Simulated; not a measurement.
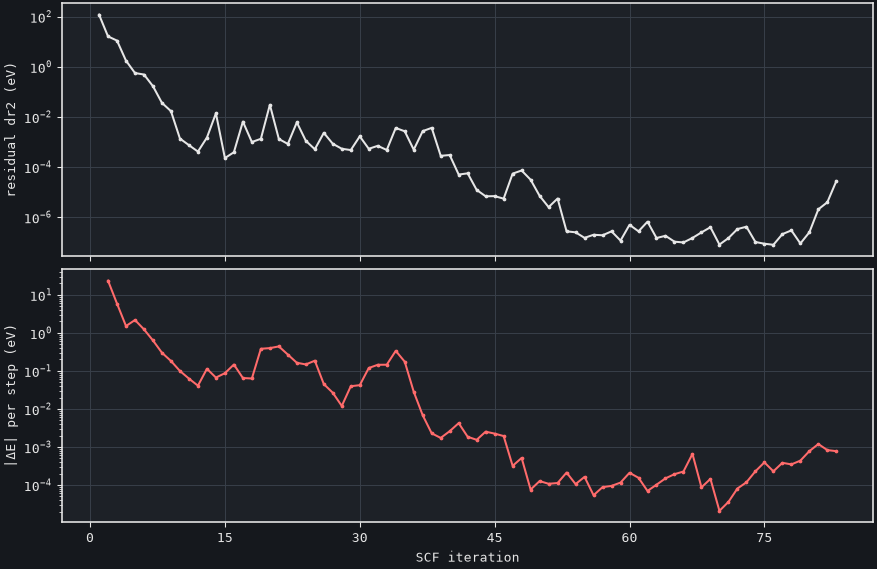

The plot shows the SCF iterations of a calculation: density residual dr2, step-to-step change of the Harris–Foulkes energy.

Ho4N4 (8 atoms in the cell); the program, DFT PBE+U, spin-orbit coupling, plane waves, PAW, molecule in a box; cutoff 420 eV, 1×1×1 k-mesh, Gaussian smearing of 0.01 eV, U = 5 eV on Ho f.

Was self-consistency reached?

It did not finish: the time limit cut it off after 83 iterations. The residual wanders between about 8 × 10⁻⁸ and 2.7 × 10⁻⁵ over the last 15 steps, with no lasting fall. The program keeps the magnetisation out of the quasi-Newton mixer until iteration 11 and then restarts the mixer with it. From the first spectrum the program read the system as an insulator and chose the Resta preconditioner.

What is the residual at the start and at the end?

It starts near 100 and ends near 3 × 10⁻⁵ eV.

Cost: the run behind this (8 atoms in its input) was stopped at its time limit after 11 min of wall time on 4 threads of Arm Neoverse V1, with a peak memory of 3.8 GiB. The host was shared with other jobs. The program was a development build.
